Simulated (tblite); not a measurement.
## C$_{4}$H$_{9}$BF$_{2}$Si$_{2}$: geometry relaxation

- system: C$_{4}$H$_{9}$BF$_{2}$Si$_{2}$
- method: GFN2-xTB geometry optimisation, gas phase (tblite 0.8.0)

It belongs to a series of runs on one base structure; here: H on Si replaced by BF2.

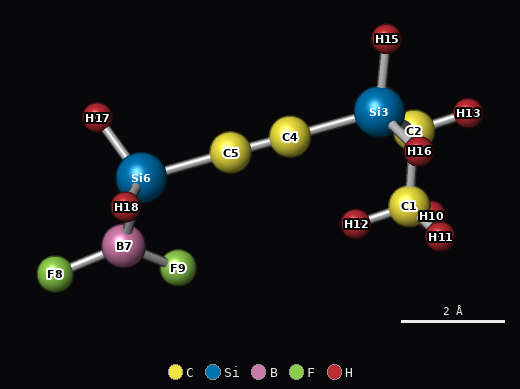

Figure 1. The structure as given in the input (ball-and-stick view, seen at a tilt; atoms are numbered from 1 in the order of the input). Bond lengths as drawn: B–F 1.44 to 1.45 Å, B–Si 1.94 Å, C–C 1.20 to 1.51 Å, C–H 1.10 to 1.12 Å, C–Si 1.81 to 1.89 Å and H–Si 1.46 to 1.49 Å.

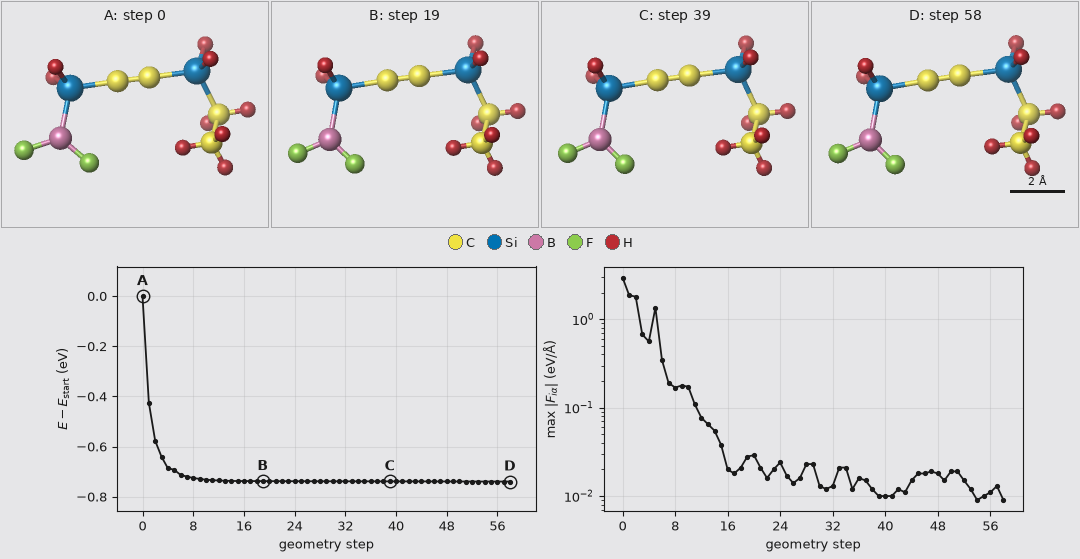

Figure 2. Frames of the relaxation (ball-and-stick view, seen at a tilt) above the curves, on which the letters mark them (steps are counted from 0).

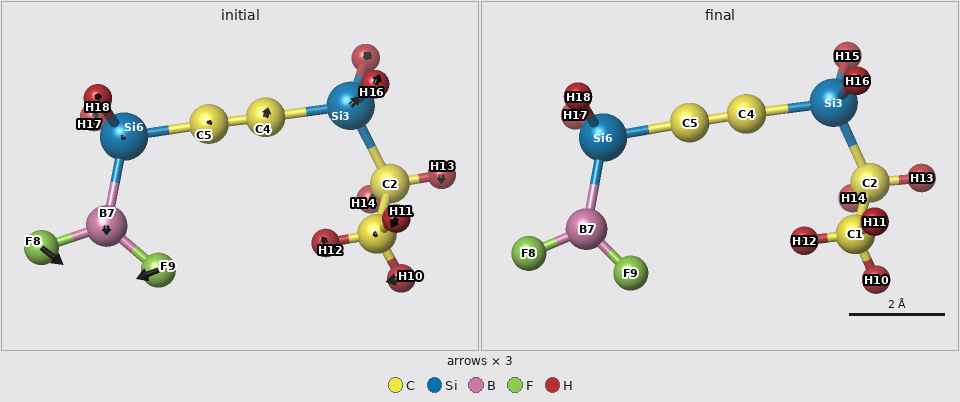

Figure 3. Before (left) and after (right) the relaxation, at one scale (ball-and-stick view, seen at a tilt). The black arrows give the displacements, magnified 3 times. Over 58 geometry steps the energy falls by 0.739 eV. Largest force component: 3 eV/Å at the start, 0.009 eV/Å at the end. F8 moves most after the best rigid fit: 0.20 Å. By element the largest moves are F 0.20 Å, H 0.12 Å, Si 0.09 Å, C 0.07 Å, B 0.07 Å. Among the contacts that change: B7–F8 1.449 → 1.322 Å, B7–F9 1.438 → 1.321 Å, Si6–B7 1.944 → 1.987 Å, C5–Si6 1.810 → 1.851 Å. Among the angles that change: F8–B7–F9 120.5° → 111.6°, Si6–B7–F9 119.7° → 124.9°, Si6–B7–F8 119.8° → 123.5°. (Atoms are counted from 1 in the order of the input.)

The input that produced these results follows, with the program's output.

**Input**
```
{"job": {"kind": "relax", "xc": "GFN2-xTB", "basis": "xTB"}, "charge": 0, "multiplicity": 1}
C     -1.996500    -0.156800    -1.614500
C     -1.794200    -1.538000    -1.035300
Si    -1.437100    -1.454600     0.818300
C      0.074900    -0.498200     1.096400
C      1.083400     0.124700     1.294700
Si     2.597600     1.084100     1.546800
B      2.901600     2.245400     0.017900
F      4.059800     3.116300    -0.005800
F      1.976100     2.232100    -1.082600
H     -2.223800    -0.242500    -2.695000
H     -2.870100     0.343200    -1.123000
H     -1.098100     0.465500    -1.481100
H     -2.702500    -2.158700    -1.179100
H     -0.924100    -2.031700    -1.531200
H     -1.286500    -2.802600     1.350200
H     -2.574100    -0.788800     1.504800
H      3.742800     0.170800     1.702900
H      2.461900     1.896100     2.763900
```

The first line tells a small driver script what to run in tblite; the rest is the geometry in Å.

Launched with:
```bash
OMP_NUM_THREADS=1 python <driver script> task.json out
```

**Output**
```
step      E/eV     max force
  0    -742.69841    3.536
  1    -743.12317    2.225
  2    -743.27505    2.320
  3    -743.33867    0.853
  4    -743.38446    0.677
  5    -743.39063    1.610
  6    -743.41106    0.457
  7    -743.41777    0.250
  8    -743.42349    0.225
  9    -743.42701    0.258
 10    -743.43021    0.219
 11    -743.43218    0.124
 12    -743.43344    0.104
 13    -743.43440    0.085
 14    -743.43520    0.080
 15    -743.43560    0.045
 16    -743.43571    0.026
 17    -743.43577    0.020
 18    -743.43585    0.027
 19    -743.43597    0.034
 20    -743.43610    0.033
 21    -743.43619    0.022
 22    -743.43625    0.017
 23    -743.43630    0.020
 24    -743.43636    0.024
 25    -743.43642    0.021
 26    -743.43647    0.017
 27    -743.43652    0.017
 28    -743.43657    0.023
 29    -743.43662    0.023
 30    -743.43666    0.018
 31    -743.43669    0.012
 32    -743.43672    0.017
 33    -743.43675    0.023
 34    -743.43679    0.022
 35    -743.43683    0.015
 36    -743.43686    0.016
 37    -743.43689    0.015
 38    -743.43691    0.013
 39    -743.43694    0.013
 40    -743.43696    0.011
 41    -743.43698    0.013
 42    -743.43701    0.016
 43    -743.43704    0.015
 44    -743.43708    0.017
 45    -743.43713    0.020
 46    -743.43719    0.024
 47    -743.43726    0.023
 48    -743.43732    0.019
 49    -743.43737    0.019
 50    -743.43742    0.022
 51    -743.43747    0.022
 52    -743.43753    0.018
 53    -743.43757    0.014
 54    -743.43760    0.011
 55    -743.43761    0.011
 56    -743.43763    0.013
 57    -743.43765    0.014
 58    -743.43767    0.009
```

**Trajectory as extended XYZ (Å, eV, eV/Å), 6 of the 59 frames kept, from step=0 to step=58**
```
18
Properties=species:S:1:pos:R:3:forces:R:3 step=0 energy=-742.69841
C    -1.9965   -0.1568   -1.6145   -0.6470   0.4940  -0.4090
C    -1.7942   -1.5380   -1.0353    0.2990  -0.6190  -0.0050
Si   -1.4371   -1.4546    0.8183   -1.2450  -0.3990   0.2620
C     0.0749   -0.4982    1.0964   -0.0780  -0.0640   0.0310
C     1.0834    0.1247    1.2947    0.1470   0.0280   0.1130
Si    2.5976    1.0841    1.5468    0.9140   0.3550   0.4300
B     2.9016    2.2454    0.0179    0.4600   1.7120  -2.2500
F     4.0598    3.1163   -0.0058   -2.9630  -1.8460  -0.5640
F     1.9761    2.2321   -1.0826    2.5540   0.5520   2.1950
H    -2.2238   -0.2425   -2.6950    0.1480   0.2440   0.4840
H    -2.8701    0.3432   -1.1230    0.7850  -0.3080  -0.4180
H    -1.0981    0.4655   -1.4811   -0.4330  -0.2120  -0.0760
H    -2.7025   -2.1587   -1.1791    0.5690   0.2610  -0.1900
H    -0.9241   -2.0317   -1.5312   -0.7550   0.2080   0.1190
H    -1.2865   -2.8026    1.3502    0.0990  -0.2050   0.1060
H    -2.5741   -0.7888    1.5048    0.2220  -0.0550  -0.0810
H     3.7428    0.1708    1.7029   -0.0520  -0.0760   0.1110
H     2.4619    1.8961    2.7639   -0.0250  -0.0710   0.1410
18
Properties=species:S:1:pos:R:3:forces:R:3 step=12 energy=-743.43344
C    -2.0097   -0.1569   -1.6297   -0.0050  -0.0020  -0.0100
C    -1.8020   -1.5446   -1.0319   -0.0020  -0.0030   0.0090
Si   -1.4855   -1.4858    0.8454    0.0660   0.0270   0.0040
C     0.0684   -0.5123    1.1297   -0.0010  -0.0280   0.0320
C     1.0904    0.1102    1.3241    0.0560   0.0380   0.0180
Si    2.6393    1.1008    1.5676   -0.0480  -0.0130  -0.0320
B     2.9151    2.2753   -0.0156    0.0150   0.0080   0.0040
F     3.9382    3.1062   -0.1356   -0.0230  -0.0110  -0.0090
F     2.1179    2.3295   -1.0687    0.0240  -0.0060   0.0410
H    -2.2190   -0.2181   -2.6965    0.0030  -0.0080  -0.0170
H    -2.8475    0.3457   -1.1498    0.0030   0.0060  -0.0100
H    -1.1218    0.4572   -1.4924   -0.0010  -0.0090   0.0110
H    -2.6813   -2.1602   -1.2344   -0.0120   0.0160  -0.0110
H    -0.9657   -2.0315   -1.5379    0.0010   0.0150   0.0070
H    -1.2818   -2.8393    1.3780   -0.0240   0.0060   0.0000
H    -2.5843   -0.7855    1.5241   -0.0050  -0.0290   0.0110
H     3.7495    0.1436    1.7549   -0.0770   0.0640   0.0200
H     2.4712    1.8719    2.8172    0.0300  -0.0730  -0.0680
18
Properties=species:S:1:pos:R:3:forces:R:3 step=23 energy=-743.43630
C    -2.0081   -0.1548   -1.6330    0.0030   0.0040   0.0000
C    -1.8014   -1.5395   -1.0289   -0.0030  -0.0060   0.0060
Si   -1.4824   -1.4883    0.8486    0.0010   0.0020   0.0200
C     0.0732   -0.5248    1.1463    0.0080   0.0160  -0.0030
C     1.0885    0.1141    1.3220   -0.0060  -0.0140   0.0090
Si    2.6346    1.1047    1.5573    0.0010  -0.0050   0.0090
B     2.9190    2.2801   -0.0184   -0.0020   0.0020  -0.0040
F     3.9401    3.1114   -0.1416    0.0030   0.0010   0.0010
F     2.1195    2.3316   -1.0688   -0.0010   0.0040  -0.0070
H    -2.2116   -0.2223   -2.7010    0.0090   0.0000  -0.0030
H    -2.8484    0.3500   -1.1606    0.0000   0.0050  -0.0030
H    -1.1206    0.4586   -1.4923    0.0030   0.0100   0.0000
H    -2.6825   -2.1525   -1.2298   -0.0090  -0.0040  -0.0090
H    -0.9660   -2.0265   -1.5359    0.0040  -0.0050   0.0060
H    -1.2940   -2.8454    1.3765   -0.0040  -0.0080  -0.0070
H    -2.5856   -0.8004    1.5334    0.0050  -0.0060   0.0020
H     3.7377    0.1502    1.7625   -0.0060  -0.0010  -0.0090
H     2.4792    1.8603    2.8121   -0.0050   0.0030  -0.0060
18
Properties=species:S:1:pos:R:3:forces:R:3 step=35 energy=-743.43683
C    -2.0009   -0.1513   -1.6333    0.0030  -0.0060   0.0030
C    -1.8022   -1.5353   -1.0243   -0.0010  -0.0030   0.0120
Si   -1.4859   -1.4919    0.8542    0.0000  -0.0030   0.0120
C     0.0696   -0.5280    1.1525   -0.0050  -0.0030   0.0010
C     1.0858    0.1092    1.3281   -0.0020   0.0040  -0.0060
Si    2.6304    1.1045    1.5530   -0.0010   0.0040  -0.0090
B     2.9165    2.2815   -0.0227   -0.0020  -0.0010  -0.0020
F     3.9399    3.1109   -0.1413    0.0000  -0.0020   0.0040
F     2.1206    2.3382   -1.0756   -0.0050  -0.0030  -0.0010
H    -2.1928   -0.2242   -2.7031    0.0090   0.0110  -0.0030
H    -2.8470    0.3550   -1.1724    0.0070   0.0010   0.0000
H    -1.1151    0.4631   -1.4854   -0.0020   0.0010   0.0010
H    -2.6854   -2.1445   -1.2292    0.0050  -0.0040  -0.0070
H    -0.9650   -2.0269   -1.5248   -0.0120   0.0020  -0.0050
H    -1.3003   -2.8565    1.3652    0.0030   0.0060   0.0000
H    -2.5861   -0.8113    1.5504    0.0010  -0.0010  -0.0040
H     3.7330    0.1487    1.7522    0.0030   0.0000   0.0020
H     2.4760    1.8650    2.8048    0.0010  -0.0010   0.0020
18
Properties=species:S:1:pos:R:3:forces:R:3 step=46 energy=-743.43719
C    -1.9890   -0.1470   -1.6280    0.0080  -0.0160   0.0050
C    -1.8047   -1.5349   -1.0213    0.0030   0.0000   0.0040
Si   -1.4913   -1.4977    0.8585    0.0070   0.0040  -0.0090
C     0.0610   -0.5288    1.1572   -0.0010  -0.0040  -0.0090
C     1.0777    0.1100    1.3234    0.0070   0.0020   0.0060
Si    2.6239    1.1035    1.5451   -0.0070  -0.0020   0.0020
B     2.9093    2.2804   -0.0294    0.0040   0.0070  -0.0040
F     3.9354    3.1072   -0.1418    0.0020   0.0050  -0.0060
F     2.1163    2.3429   -1.0840   -0.0040  -0.0050   0.0030
H    -2.1627   -0.2143   -2.7017    0.0000   0.0080   0.0140
H    -2.8399    0.3624   -1.1784    0.0180  -0.0140  -0.0070
H    -1.1024    0.4629   -1.4639   -0.0100  -0.0070   0.0010
H    -2.6896   -2.1399   -1.2328    0.0030   0.0180   0.0000
H    -0.9688   -2.0314   -1.5194   -0.0070   0.0100  -0.0020
H    -1.2966   -2.8621    1.3650   -0.0030  -0.0020   0.0030
H    -2.5908   -0.8210    1.5578   -0.0140   0.0000   0.0010
H     3.7292    0.1505    1.7443   -0.0030  -0.0040  -0.0020
H     2.4743    1.8637    2.7977   -0.0030   0.0000   0.0000
18
Properties=species:S:1:pos:R:3:forces:R:3 step=58 energy=-743.43767
C    -1.9660   -0.1418   -1.6165    0.0020   0.0020  -0.0040
C    -1.8043   -1.5353   -1.0178    0.0010   0.0040  -0.0030
Si   -1.4976   -1.5051    0.8623   -0.0020  -0.0020   0.0030
C     0.0519   -0.5307    1.1568    0.0050   0.0040   0.0050
C     1.0677    0.1106    1.3192   -0.0030  -0.0010   0.0000
Si    2.6146    1.1042    1.5353    0.0040  -0.0030   0.0080
B     2.9013    2.2824   -0.0385   -0.0030   0.0000  -0.0020
F     3.9281    3.1077   -0.1545    0.0000   0.0010  -0.0010
F     2.1059    2.3441   -1.0913   -0.0050  -0.0010  -0.0030
H    -2.1179   -0.1974   -2.6937   -0.0070   0.0010   0.0000
H    -2.8227    0.3682   -1.1798    0.0070   0.0000  -0.0010
H    -1.0800    0.4618   -1.4291    0.0020  -0.0050   0.0020
H    -2.6980   -2.1240   -1.2363    0.0020   0.0010  -0.0010
H    -0.9742   -2.0407   -1.5159    0.0000   0.0010   0.0000
H    -1.2970   -2.8681    1.3692   -0.0010  -0.0090   0.0010
H    -2.6057   -0.8392    1.5595    0.0020   0.0050  -0.0010
H     3.7175    0.1470    1.7298   -0.0040   0.0020  -0.0010
H     2.4677    1.8625    2.7896    0.0000  -0.0010  -0.0030
```

**Key numbers**

| quantity | value |
| --- | --- |
| outcome | converged |
| total energy | −743.4377 eV |
| hardware | 1 CPU thread, shared host |
| wall time | 0.82 s |
| peak memory | 0.18 GiB |

Hardware used: one thread of Arm Neoverse N1. The machine was shared with other jobs.
